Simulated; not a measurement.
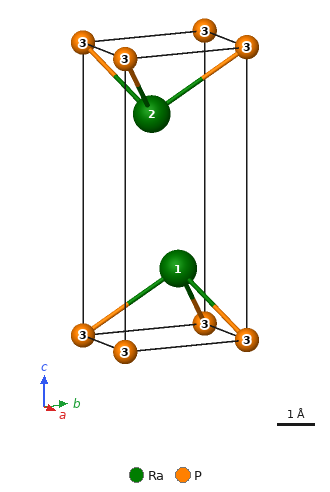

Fig. 1: The input geometry (ball-and-stick view of the cell of the calculation, seen at an oblique angle; atoms are numbered from 1 in the order of the input).

Run report: Ra2P, geometry relaxation

- system: Ra2P (P-3m1, 3 atoms in the cell)
- method: DFT PBEsol, scalar-relativistic, plane waves, PAW, no spin polarisation

The structure was built on a prototype by a generator; it need not be a known phase. It belongs to a series of runs on one base structure; here: volume 49.905 Å³/atom. Figures and captions count atoms from 1; the log counts them from 0 in places.

### The input
```yaml
crystal:
  lattice:
    - [4.6407590839, 0.0, 0.0]
    - [-2.320379542, 4.0190152595, 0.0]
    - [0.0, 0.0, 8.0269901101]
  atoms:
    - { symbol: Ra, position: [0.3333333333, 0.6666666667, 0.2201002231] }
    - { symbol: Ra, position: [0.6666666667, 0.3333333333, 0.7798997769] }
    - { symbol: P, position: [0.0, 0.0, 0.0] }
basis:
  ecutwfc: 600
  ecutrho_ratio: 5
kpoints:
  mp_grid: { grid: [6, 6, 4] }
hamiltonian:
  xc: pbesol
scf:
  occupations: { method: gaussian, width: 0.05 }
output:
  forces: true
  stress: true
  eigenvalues: true
relax:
  f_tol: 0.01
  max_steps: 40
  cell: { stress_tol: 0.1, fix: [volume] }
```

Run on 4 threads of Intel Xeon Gold (Sapphire Rapids), 64 GiB of memory available, shared host.

Command:
```bash
dft run input.yaml --threads 4 --pin off --max-ram 4096MiB --backend cpu --events-out ev --progress --plain --runs-dir out
```

### What the program printed
```
Engine: dft, x86_64-unknown-linux-gnu
Pseudopotentials: kind: paw
Pseudopotential: Ra, paw, valence charge 20, recommended cutoff 540 eV (normal), Ra.paw
Pseudopotential: P, paw, valence charge 5, recommended cutoff 420 eV (normal), P.paw
Functional definition: PBEsol
  exchange = pbesol_x
  correlation = pbesol_c
Crystal: 3 atoms, lattice volume = 149.714 Å³
Basis set: ecut = 600 eV, 5049 PW (Γ), exchange–correlation on 90×90×144 points (8 copies of the dense FFT grid, shifted against one another)
Bands: 27, of which v1, the nominal top of the filled ones, is band 23 counted from 1 (22 counted from 0)
Symmetry: 12 space group operations
Space group: P-3m1 (ITA 164), of the structure as read, at distance tolerance 5.3e-5 Å
k-points: 24 of 144
Non-local potential: Ra, projectors of the file, l = 0: 3, l = 1: 3, l = 2: 3, l = 3: 3
Non-local potential: P, projectors of the file, l = 0: 2, l = 1: 2, l = 2: 2
PAW form: soft (Blöchl's): semilocal exchange-correlation on the pseudo side does not see the compensation charge
PAW frozen core: Ra, regenerated for the run's functional, and the local potential with it (the file was generated under x = pbe(κ = 0.804, μ = 0.2195149727645171), c = pbe(β = 0.06672455060314922))
PAW frozen core: P, regenerated for the run's functional, and the local potential with it (the file was generated under x = pbe(κ = 0.804, μ = 0.2195149727645171), c = pbe(β = 0.06672455060314922))
PAW one-centre angular grid: Ra, 590 points (default); XC on 64 Gauss nodes
PAW one-centre angular grid: P, 110 points (default); XC on 64 Gauss nodes
Initial density: superposition of atomic densities (chi_scale 0.1, normalization cell, long waves kept (reshape's long-wave potential 0.11 eV rms))
Initial wavefunctions: pseudopotential atomic-orbital guess
Functional: x = pbesol(κ = 0.804, μ = 0.12345679012345678), c = pbesol(β = 0.046)
SCF iter   1: F=—  HF=-31113.197654 eV  |F-HF|=—  |Δ(HF+E_count)|=         —  Δρ=1.64e-2  dr2=1.31e0  ethr=3.10e-3  ⟨swp⟩=9.5  Hψ=3548  notcnv=0
preconditioner: auto → Resta (q_TF=auto, 2.233 Å⁻¹)  ε∞=2.9  [insulator: Δε(μ)=0.072 eV  Ē_g=10.171 eV  σ=0.050 eV  W_gap=0.69  n_scr=34 (ndim 8)  ℏωp=13.9 eV  f_vac=0.003  D(μ)=2.04/eV (n_scr^D=10)  ε∞_Penn≈2.9]
SCF iter   2: F=—  HF=-31112.922934 eV  |F-HF|=—  |Δ(HF+E_count)|=   2.75e-1  Δρ=9.39e-3  dr2=2.11e-1  ethr=2.91e-3  ⟨swp⟩=3.0  Hψ=1069  notcnv=0  defer=6
SCF iter   3: F=—  HF=-31112.890155 eV  |F-HF|=—  |Δ(HF+E_count)|=   3.28e-2  Δρ=3.53e-3  dr2=3.62e-2  ethr=4.69e-4  ⟨swp⟩=3.0  Hψ=831  notcnv=0  defer=6
SCF iter   4: F=—  HF=-31112.889745 eV  |F-HF|=—  |Δ(HF+E_count)|=   4.11e-4  Δρ=7.20e-4  dr2=1.46e-3  ethr=8.04e-5  ⟨swp⟩=3.0  Hψ=1025  notcnv=0  defer=6
SCF iter   5: F=—  HF=-31112.890237 eV  |F-HF|=—  |Δ(HF+E_count)|=   4.92e-4  Δρ=2.76e-4  dr2=1.57e-4  ethr=3.25e-6  ⟨swp⟩=2.8  Hψ=1276  notcnv=0  defer=6
SCF iter   6: F=—  HF=-31112.890326 eV  |F-HF|=—  |Δ(HF+E_count)|=   8.90e-5  Δρ=4.99e-5  dr2=6.36e-6  ethr=3.49e-7  ⟨swp⟩=3.0  Hψ=1282  notcnv=0  defer=6
SCF iter   7: F=—  HF=-31112.890410 eV  |F-HF|=—  |Δ(HF+E_count)|=   8.41e-5  Δρ=1.06e-5  dr2=3.13e-7  ethr=1.41e-8  ⟨swp⟩=2.1  Hψ=890  notcnv=0  defer=6
SCF iter   8: F=-31112.890410 eV  HF=-31112.890410 eV  |F-HF|=2.60e-9  |Δ(HF+E_count)|=   9.89e-8  Δρ=2.21e-6  dr2=8.25e-9  ethr=2.22e-10  ⟨swp⟩=11.3  Hψ=3455  notcnv=0
SCF 1 converged in 8 iterations: F = -31112.890410 eV  dr2 = 8.25e-9
  greatest PAW one-centre occupation: 0.994 electrons in one spin orbital (limit 2), on the Ra atom at site 1 (counted from 0), in its partial waves of l = 2
relax step   1: F+E_penalty+E_count = -31112.89041006 eV  Δ(F+E_penalty+E_count) = +0.000e0 eV  max|allowed force component| = 3.154e-3 eV/Å  Δτ_max = 0.0000 Å  P = +0.459 GPa  Ω = 149.714 Å³  fix = [volume]  reactions: volume +0.459 GPa  (8 SCF iters, dr2 threshold 1.00e-7 eV, accepted)
Initial density: handed on by an earlier stage of this run
Initial wavefunctions: pseudopotential atomic-orbital guess (no wavefunctions were taken with the density)
iter 1 solved again at ethr=9.78e-8 eV; its pass at ethr=3.10e-3 eV (dr2=4.40e-5 eV) is discarded
SCF iter   1: F=—  HF=-31112.890315 eV  |F-HF|=—  |Δ(HF+E_count)|=         —  Δρ=2.14e-6  dr2=8.10e-9  ethr=9.78e-8  ⟨swp⟩=5.0  Hψ=6005  notcnv=0
eigensolver tolerance schedule: the retry pair's looser diagonalisation over-reported the residual by 5431.49 of it (diagonalisation noise at 0.21 of the residual, at the tolerance the schedule requests for it); recorded, not acted on — ethr = c·dr2/N_el stays at c = 1.0e-1
preconditioner: auto → Resta (q_TF=auto, 2.233 Å⁻¹)  ε∞=3.0  [insulator: Δε(μ)=0.165 eV  Ē_g=9.823 eV  σ=0.050 eV  W_gap=0.67  n_scr=34 (ndim 8)  ℏωp=13.9 eV  f_vac=0.000  D(μ)=0.44/eV (n_scr^D=0)  ε∞_Penn≈3.0]
SCF iter   2: F=—  HF=-31112.890410 eV  |F-HF|=—  |Δ(HF+E_count)|=   9.49e-5  Δρ=1.21e-6  dr2=3.15e-9  ethr=1.80e-11  ⟨swp⟩=3.5  Hψ=1447  notcnv=0
SCF iter   3: F=—  HF=-31112.890410 eV  |F-HF|=—  |Δ(HF+E_count)|=   2.07e-9  Δρ=3.08e-7  dr2=2.88e-10  ethr=7.00e-12  ⟨swp⟩=2.0  Hψ=903  notcnv=0
SCF iter   4: F=-31112.890410 eV  HF=-31112.890410 eV  |F-HF|=4.37e-11  |Δ(HF+E_count)|=  2.18e-11  Δρ=1.41e-7  dr2=9.17e-11  ethr=1.00e-12  ⟨swp⟩=9.1  Hψ=3160  notcnv=0
SCF 2 converged in 4 iterations: F = -31112.890410 eV  dr2 = 9.17e-11
relax step   2: F+E_penalty+E_count = -31112.89041006 eV  Δ(F+E_penalty+E_count) = -1.670e-9 eV  max|allowed force component| = 3.151e-3 eV/Å  Δτ_max = 0.0000 Å  P = +0.459 GPa  Ω = 149.714 Å³  fix = [volume]  reactions: volume +0.459 GPa  stress off target by 7.91e-2 GPa on what of the cell is left free  SCF on the basis re-selected at this cell (its energy is not comparable with the rows above)  (4 SCF iters)
```

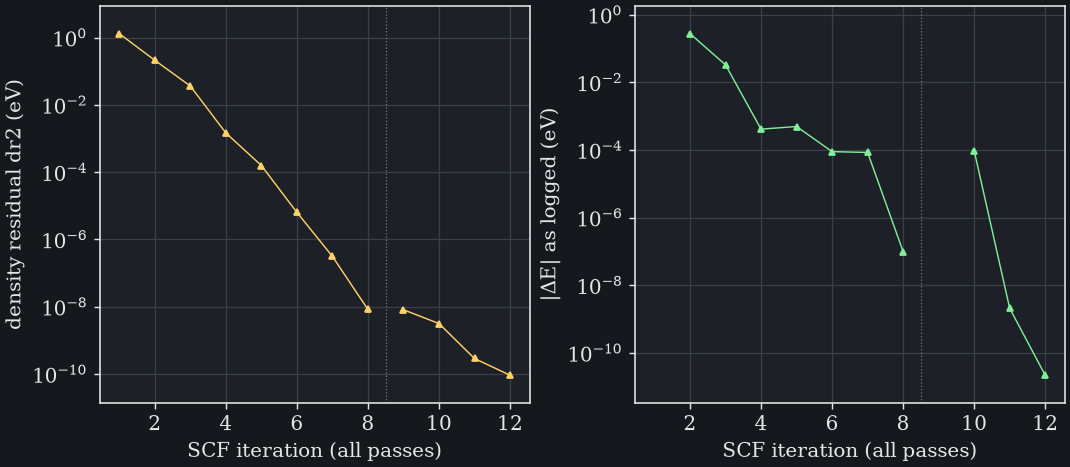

Fig. 2: Convergence of the self-consistent field: density residual dr2 and size of the energy change against the SCF iteration. The dotted lines part the SCF passes of the relaxation: geometry steps, rejected trials and re-solves on a re-selected basis. The passes take 8 and 4 iterations.

```
basis re-selected at this cell: Δ(F+E_penalty+E_count) = -1.670e-9 eV, ΔP = +0.000 GPa vs the last step (what re-selecting the basis moved, of the pressure what is left beyond the Pulay correction that the steps carried, after the strain that the cell walked since its last selection, with what the two solves' SCF thresholds leave and, on support functions, any second-order correction that the steps lacked; it is no measure of the basis error at this ecutwfc). This SCF's stress stands 7.91e-2 GPa from its target on what of the cell is left free (relax.cell.stress_tol is 1.00e-1 GPa) and its largest allowed force component is 3.15e-3 eV/Å (relax.f_tol is 1.00e-2 eV/Å): within both
SCF converged after 4 iterations
Free energy (F): -31112.890410 eV
Harris-Foulkes:  -31112.890410 eV  (|F-HF|=4.37e-11)
Internal energy: -31112.889861 eV  (E = F + TS)
E sigma→0 (E₀):  -31112.890135 eV
Entropy (-TS):   -0.000549 eV (-0.183 meV/atom)
Fermi energy:    7.554853 eV
--- Per-component energies (eV) ---
  E_band       = -1238.728348
  E_kinetic    = 720.346557
  E_local      = -7140.561955  (includes V_loc(G=0)·N_el)
  E_nonlocal   = 1011.241420
  E_hartree    = 2736.979161
  E_xc         = -1248.382883
  E_vxc        = -451.344046  (∫ρ·V_xc dr)
  E_paw        = -23074.141303  (= ΣΔE_a)
  E_vpaw       = -852.369175  (= ΣTr[D̂ρ^β])
  E_aug_tail   = 0.000457  (compensation charges beyond the density's cutoff)
  E_ewald      = -4118.853840
  E_core_change = 0.482525  (= ΣΔE_core)
  E_smearing   = -0.000549  (= −TS)
  E_closure    = 0.000000  (closes the sum)
  Σ components = -31112.890410   (vs F -31112.890410, Δ=0.00e0)
--- Forces (eV/Å), atoms counted from 1 ---
  atom   1  Ra     0.00000000    -0.00000000     0.00315104
  atom   2  Ra    -0.00000000     0.00000000    -0.00315104
  atom   3  P      0.00000000     0.00000000     0.00000000
  max |Σ_I F_I| component: 9.25e-18 eV/Å
--- Stress (GPa, compression-positive) ---
        0.419780       0.000000      -0.000000
       -0.000000       0.419780       0.000000
       -0.000000       0.000000       0.538383
  P = ⅓ Tr σ = 0.4593 GPa (4.593 kbar)
--- Band table (eV; the first three rows and the last of 24) ---
  k-point 0: bands = ["-56.6519", "-56.6519", "-56.6519", "-56.6519", "-56.6445", "-56.6445", "-56.6400", "-56.6400", "-56.6400", "-56.6400", "-22.7344", "-22.7086", "-5.0885", "-4.3521", "-4.3521", "-4.2949", "-4.2949", "-4.2876", "-1.0729", "4.7933", "6.0948", "6.0948", "6.1058", "9.3381", "9.6607", "9.7520", "9.7520"]
  k-point 1: bands = ["-56.6519", "-56.6519", "-56.6519", "-56.6519", "-56.6445", "-56.6445", "-56.6400", "-56.6400", "-56.6400", "-56.6400", "-22.7334", "-22.7096", "-5.0515", "-4.3483", "-4.3483", "-4.3438", "-4.2987", "-4.2987", "-1.0412", "4.6454", "6.0861", "6.0861", "6.5176", "8.6058", "9.6510", "9.6510", "9.9367"]
  k-point 2: bands = ["-56.6519", "-56.6519", "-56.6519", "-56.6519", "-56.6445", "-56.6445", "-56.6400", "-56.6400", "-56.6400", "-56.6400", "-22.7322", "-22.7108", "-5.0084", "-4.4057", "-4.3437", "-4.3437", "-4.3033", "-4.3033", "-1.0097", "4.5313", "6.0774", "6.0774", "7.2194", "7.7400", "9.5689", "9.5689", "9.8599"]
  k-point 23: bands = ["-56.6519", "-56.6519", "-56.6519", "-56.6519", "-56.6445", "-56.6445", "-56.6401", "-56.6400", "-56.6400", "-56.6400", "-22.7020", "-22.7020", "-5.0316", "-4.7645", "-4.7645", "-4.6209", "-4.3742", "-4.3742", "-0.7725", "5.6499", "5.6499", "6.2341", "8.4126", "8.6672", "8.6672", "9.5645", "9.8049"]
--- Relaxed structure (1 steps of the walk, 1 accepted, 1 SCFs on fresh bases) ---
  F+E_penalty+E_count = -31112.89041006 eV   max|allowed force component| = 3.151e-3 eV/Å   (the final SCF, on the basis selected at the relaxed cell)
  cell:  # Å, volume = 149.7137 Å³
    - [4.640759083899538, 2.8867567491186702e-11, 0.0]
    - [-2.320379541974769, 4.019015259485966, 0.0]
    - [0.0, 0.0, 8.0269901101]
  atoms:
    - { symbol: Ra, position: [0.33333333333333326, 0.6666666666666665, 0.22010022309999996] }
    - { symbol: Ra, position: [0.6666666666666666, 0.33333333333333326, 0.7798997768999999] }
    - { symbol: P, position: [0.0, 0.0, 0.0] }
```

### Trajectory as extended XYZ (Å, eV, eV/Å), 2 frames, from step=1 to step=2
```
3
Lattice="4.6408 0.0000 0.0000 -2.3204 4.0190 0.0000 0.0000 0.0000 8.0270" Properties=species:S:1:pos:R:3:forces:R:3 step=1 energy=-31112.89041 pressure_GPa=0.46
Ra    0.0000    2.6793    1.7667    0.0000   0.0000   0.0032
Ra    2.3204    1.3397    6.2602    0.0000   0.0000  -0.0032
P     0.0000    0.0000    0.0000    0.0000   0.0000   0.0000
3
Lattice="4.6408 0.0000 0.0000 -2.3204 4.0190 0.0000 0.0000 0.0000 8.0270" Properties=species:S:1:pos:R:3:forces:R:3 step=2 energy=-31112.89041 pressure_GPa=0.46
Ra    0.0000    2.6793    1.7667    0.0000   0.0000   0.0032
Ra    2.3204    1.3397    6.2602    0.0000   0.0000  -0.0032
P     0.0000    0.0000    0.0000    0.0000   0.0000   0.0000
```

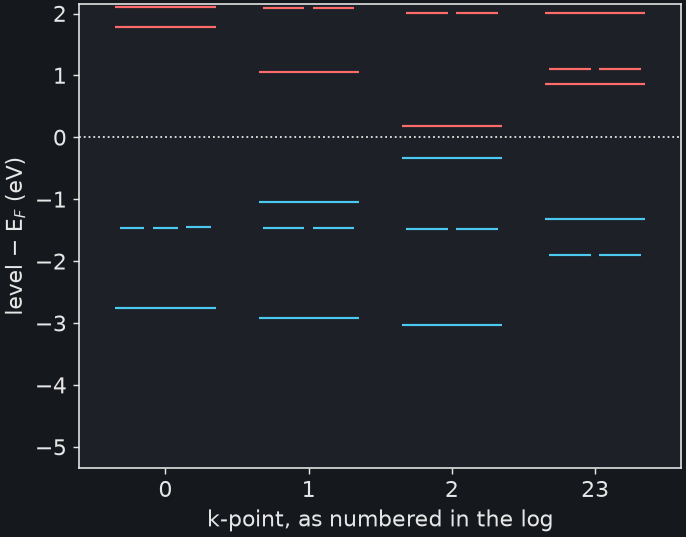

Fig. 3: Kohn–Sham levels near the Fermi level (dotted) at the few k-points that the log prints; levels within 0.02 eV of each other stand side by side. The system is metallic on the full mesh.

### Summary

```tsv
quantity	value
outcome	converged
space group (tolerance 0.01 Å)	P-3m1 (164)
electrons treated	45
free energy	−31112.8904 eV
Fermi energy	7.555 eV
gap on the k-point mesh	none (metallic)
pressure	0.46 GPa
final volume	149.71 Å³
largest force (length of the vector) at the end	0.003 eV/Å
final cell	a = 4.641 Å, b = 4.641 Å, c = 8.027 Å, α = 90.00°, β = 90.00°, γ = 120.00°
wall time	3.9 s (CPU time 13 s)
peak memory	0.9 GiB
```

Spin–orbit coupling is left out, which matters for Ra.
